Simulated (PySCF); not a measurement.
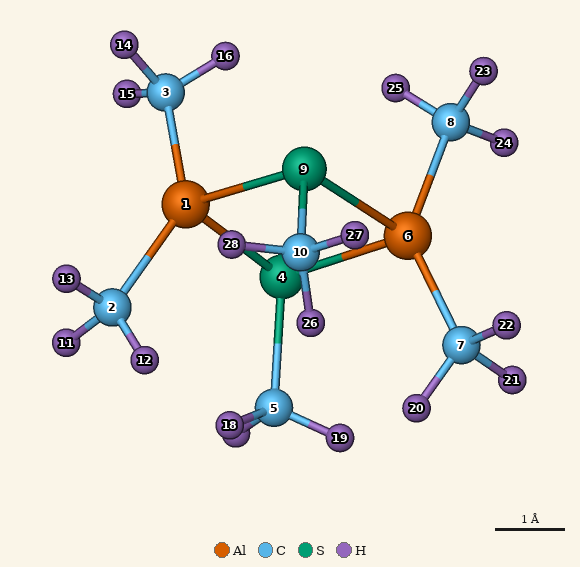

This is the input geometry for a relaxation of C₆H₁₈Al₂S₂. A ball-and-stick model, seen at a tilt.

The start comes from GFN2-xTB. Its atoms were then displaced at random by about 0.03 Å.

These are results of PBE0-D3(BJ)/def2-SVP geometry optimisation, gas phase (PySCF), not measurements.

```xyz
28

Al    1.1098    0.9553    0.9278
C    -0.0249    1.2165    2.5872
C     2.7281    1.6283    0.1500
S    -0.3431    1.5033   -0.9390
C    -2.1441    1.7004   -0.2873
Al   -0.2115   -0.8314   -1.4929
C    -1.9302   -1.7303   -1.1566
C     1.1840   -0.7204   -2.9642
S     1.1901   -1.3222    0.4886
C     0.0774   -2.1442    1.6842
H    -0.3635    2.2609    2.7335
H    -0.8727    0.6053    2.7816
H     0.5806    1.0719    3.4090
H     3.5823    1.4069    0.8553
H     2.8298    2.6787   -0.0218
H     2.9977    1.1752   -0.7558
H    -2.3862    2.8009   -0.3877
H    -2.1887    1.4712    0.8131
H    -2.8242    1.0764   -0.8205
H    -2.6314   -1.4166   -0.2703
H    -2.6448   -1.5555   -2.0627
H    -1.7996   -2.8712   -1.1225
H     1.7933   -1.5918   -3.0914
H     0.6610   -0.5910   -3.9511
H     1.8637    0.0801   -2.8017
H    -0.9677   -1.7514    1.5270
H     0.1319   -3.2601    1.5423
H     0.4732   -1.8684    2.6801
```

Question: Where does the relaxation end?

Answer: The largest move after the best rigid fit is that of H17, 0.93 Å. By element the largest moves are H 0.93 Å, C 0.40 Å, S 0.22 Å, Al 0.16 Å. Near-neighbour distances that change, for instance: S4–C5 1.925 → 1.825 Å, Al6–S9 2.476 → 2.379 Å, C2–H13 1.031 → 1.104 Å, C7–H20 1.173 → 1.102 Å. Bond angles that change, for instance: C2–Al1–C3 139.4° → 125.5°, C7–Al6–C8 138.5° → 125.7°, C3–Al1–S4 96.5° → 106.7°. Among other motions, torsion angles change about S4–C5 by about 35°. The energy falls by 1.161 eV in 17 geometry steps. Cost: 5.1 min on 2 threads of Intel(R) Xeon(R) 6975P-C, on a shared host.

History of the run:

```tsv
step	E − E(0), eV
0	0.0000
1	-0.9695
2	-1.0615
3	-1.1016
4	-1.1134
5	-1.1295
6	-1.1369
7	-1.1443
8	-1.1477
9	-1.1503
10	-1.1523
11	-1.1545
12	-1.1568
13	-1.1591
14	-1.1592
15	-1.1601
16	-1.1608
17	-1.1609
```

Final geometry:

```xyz
28

Al    1.0313    1.0512    0.8266
C     0.2298    1.4781    2.5670
C     2.7503    1.7173    0.1732
S    -0.5567    1.4405   -0.9073
C    -2.1643    1.3797   -0.0462
Al   -0.1431   -0.8381   -1.4599
C    -1.8389   -1.8272   -1.4518
C     1.1702   -0.8342   -2.9088
S     1.0736   -1.3107    0.5285
C    -0.1936   -1.9216    1.6899
H     0.0567    2.5637    2.6601
H    -0.7320    0.9777    2.7626
H     0.9155    1.1929    3.3839
H     3.5726    1.4003    0.8366
H     2.7608    2.8197    0.1377
H     2.9903    1.3557   -0.8400
H    -2.3386    2.3539    0.4280
H    -2.1944    0.5954    0.7198
H    -2.9497    1.1901   -0.7888
H    -2.4066   -1.7477   -0.5110
H    -2.4986   -1.4720   -2.2619
H    -1.6605   -2.9007   -1.6341
H     1.5089   -1.8594   -3.1346
H     0.7402   -0.4168   -3.8348
H     2.0666   -0.2396   -2.6683
H    -1.1015   -1.3067    1.6754
H    -0.4503   -2.9516    1.4115
H     0.2320   -1.9132    2.7014
```

The end point in the same view:

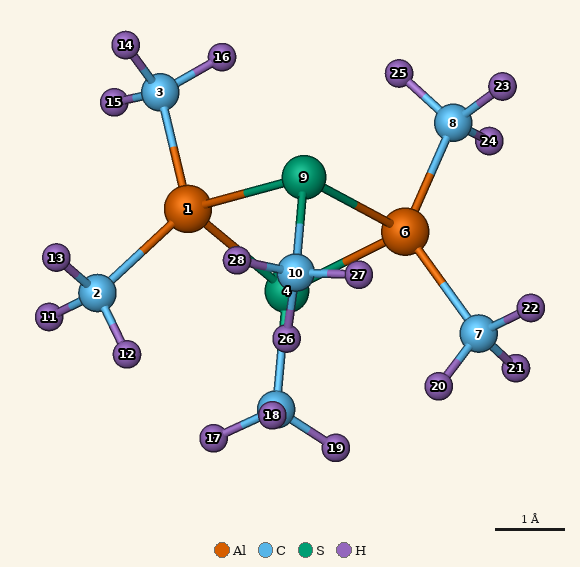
